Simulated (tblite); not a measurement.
## Run report: CH5Al, frequency calculation

CH5Al, SMILES [CH3][AlH2], computed with GFN2-xTB harmonic vibrations, gas phase (tblite 0.8.0).

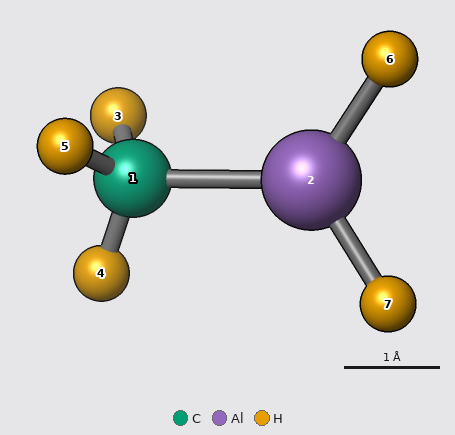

Fig. 1: The structure (ball-and-stick view, seen at a tilt; atoms are numbered from 1 in the order of the input). Sticks mark near contacts. Bond lengths as drawn: Al–C 1.98 Å, Al–H 1.55 Å and C–H 1.10 Å.

## Input file
```
{"job": {"kind": "ir", "xc": "GFN2-xTB", "basis": "xTB"}, "charge": 0, "multiplicity": 1}
C     -0.911426    -0.082146    -0.000938
Al     1.063513     0.107956    -0.012587
H     -1.403615     0.528906    -0.768062
H     -1.217571    -1.120508    -0.184407
H     -1.368561     0.209637     0.952772
H      1.809542     1.467086     0.017128
H      2.034785    -1.101123    -0.058060
```

The first line tells a small driver script what to run in tblite; the rest is the geometry in Å.

Run on 1 CPU thread, shared host.

Launch command:
```bash
OMP_NUM_THREADS=1 python <driver script> task.json out
```

## What the program printed
```
mode    cm-1     km/mol
  1     -14.0      0.00
  2     280.1     10.14
  3     418.8      1.87
  4     598.6    177.26
  5     616.2      9.75
  6     702.4    226.29
  7     797.9    522.44
  8    1295.2      9.30
  9    1435.4      2.17
 10    1442.7      1.25
 11    1756.3    464.42
 12    1768.9    199.95
 13    2902.3     28.27
 14    2907.1     15.09
 15    2919.6      5.76
ZPE 118.763  H(298)-E 134.402  G(298)-E 50.556 kJ/mol  S 281.22 J/(mol K)
```

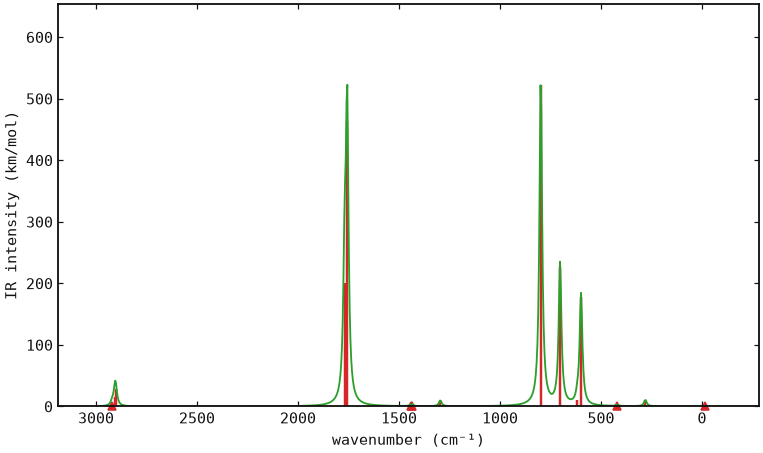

Fig. 2: Harmonic infrared spectrum, unscaled: sticks (degenerate modes added up, dark ones marked on the axis) with a Lorentzian envelope of 16 cm⁻¹ full width, scaled to the tallest stick; imaginary modes are drawn at negative wavenumbers. 15 modes from 14i to 2920 cm⁻¹, 1 imaginary beyond 8i (14i cm⁻¹): not a clean minimum; so soft a mode can be a shallow saddle, an incomplete relaxation or noise of the force constants. The strongest line is at 798 cm⁻¹ (522 km/mol). All modes, in cm⁻¹ (km/mol): 14i (0.0), 280 (10.1), 419 (1.9), 599 (177), 616 (9.8), 702 (226), 798 (522), 1295 (9.3), 1435 (2.2), 1443 (1.2), 1756 (464), 1769 (200), 2902 (28), 2907 (15.1), 2920 (5.8).

## Key numbers

- outcome: converged
- total energy: −156.1042 eV
- zero-point energy: 28.3850 kcal/mol
- peak memory: 0.19 GiB

Time and hardware: the GFN2-xTB harmonic vibrations run behind this (7 atoms in its input) took 0.12 s (wall time) on one thread of Intel Xeon at 2.8 GHz. The machine was shared with other jobs.
